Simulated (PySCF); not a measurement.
C5H8NO2 (SMILES CNC(=O)[C@H]1[CH]OC1) (doublet)

Input file:

```
{"job": {"kind": "epr", "basis": "pcH-1"}, "charge": 0, "multiplicity": 2}
C      2.430570    -0.736323    -0.291232
N      1.053890    -0.320733    -0.374383
C      0.526045     0.651800     0.388821
O      1.132579     1.269109     1.235841
C     -0.966929     0.873694     0.115028
C     -1.562029     0.169381    -1.056319
O     -2.413570    -0.623471    -0.299931
C     -1.893972    -0.068339     0.911142
H      2.968097    -0.493773    -1.210440
H      2.885708    -0.201522     0.541133
H      2.494177    -1.811037    -0.112096
H      0.444048    -0.738945    -1.069721
H     -1.179662     1.939631     0.235157
H     -1.850253     0.498932    -2.036615
H     -1.396521    -0.821586     1.525319
H     -2.679778     0.422127     1.486886
```

Command:

```sh
OMP_NUM_THREADS=1 python probes_run.py task.json out
```

Geometry: GFN2-xTB.

All numbers below come from UKS B3LYP, pcH-1 on C H N O, non-relativistic, mean-field spin-orbit, GIAO (PySCF 2.14.0, density-fitted response routines).

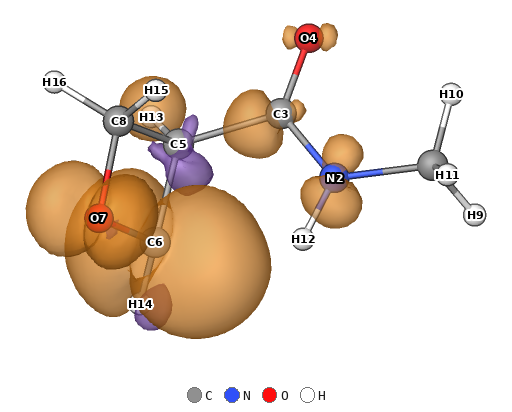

Figure 1. Isosurfaces of the spin density at +0.015 (orange) and −0.015 e/Å³ (purple), seen across its widest extent.

> Which atoms carry the spin?

The unpaired spin (1 electron) lies mostly on C6 (about 0.6) and O7 (about 0.2), in electrons by Hirshfeld's partition.

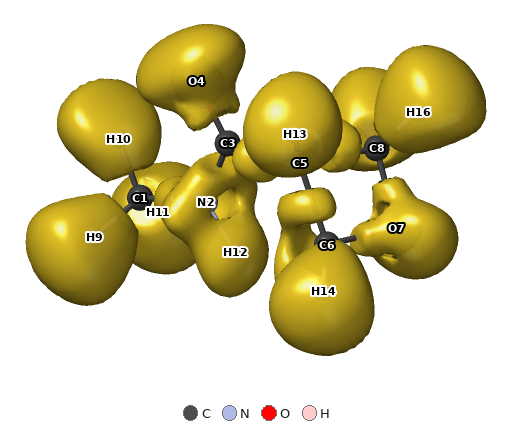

Figure 2. Isosurface of the electron localisation function at 0.75 (yellow), seen at an oblique angle. Core shells and regions of very low density are left out.

> What do the ELF domains correspond to?

At this value the surface marks out two regions between bonded C–C atoms (shared pairs), seven regions around hydrogen nuclei, two regions on O in which the atom's valence shell and bonds are merged and one joined region spread over several atoms (H, N), in which their bonds and any lone pairs are merged. Profiles from the grid: C–O (1.21 Å): the ELF peaks at about 0.85 between the atoms (a short, multiple covalent bond). C–N (1.34 Å): the ELF peaks at about 0.90 between the atoms (a covalent bond).

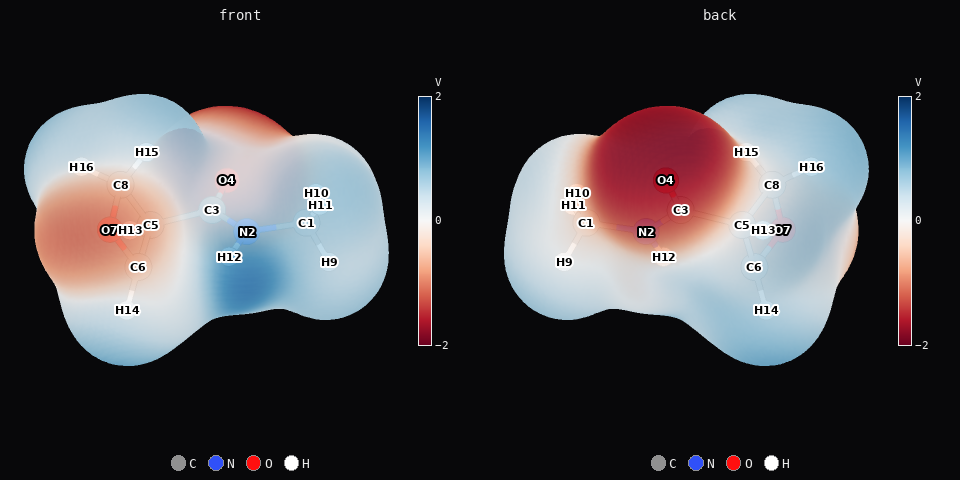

Figure 3. The molecular electrostatic potential painted on the density surface at 0.001 e/bohr³, seen from the front and from behind; the colour scale runs from red (negative) to blue (positive).

> Where is the surface potential most negative and most positive?

The most negative region (about −1.8 V) lies over O4, the most positive (about +1.3 V) over H12. O4 is a likely acceptor of a hydrogen bond.

Timing: the PySCF run behind this (16 atoms in its input) needed 77 s on one thread of Arm Neoverse V2, with a peak memory of 0.97 GiB. The host was shared, so the time is rough.
